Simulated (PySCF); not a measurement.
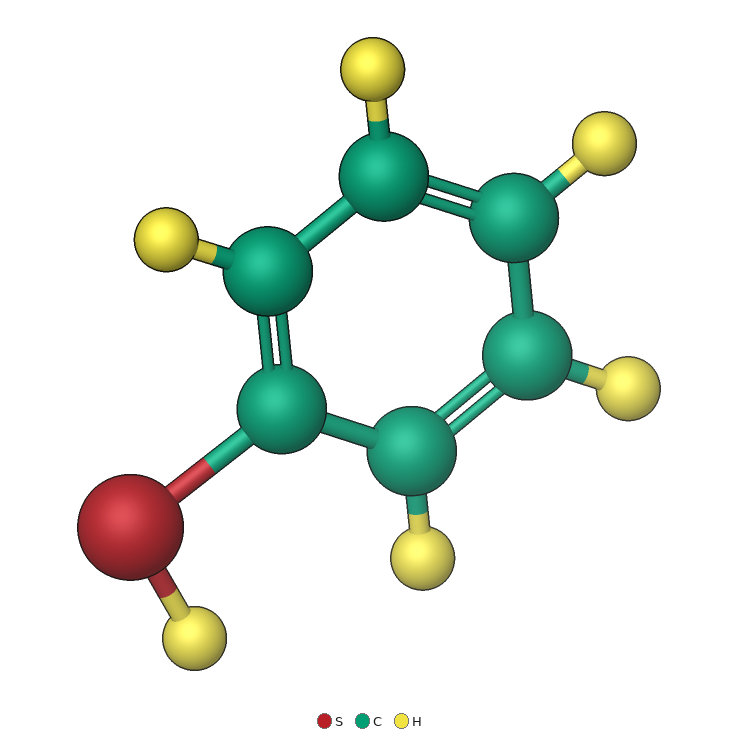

Ball-and-stick drawing of a structure. Multiple sticks mark multiple bonds (one Kekulé form).

The computed structure is the end point of a GFN2-xTB optimisation. No frequency run is at hand to confirm it as a minimum.

Identify the structure.

The molecule is C6H6S. As SMILES it reads `Sc1ccccc1`. Independent rings (smallest set): 1 of 6 members, 1 of them aromatic. Among its groups: thiol. This geometry has Cs symmetry. All atoms lie on one plane. Coordination: 1 S bent; 6 C trigonal planar.

Cost: the B3LYP/pcJ-1 indirect spin-spin coupling run behind this (13 atoms in its input) took 43 s (wall time) on one thread (processor not recorded).
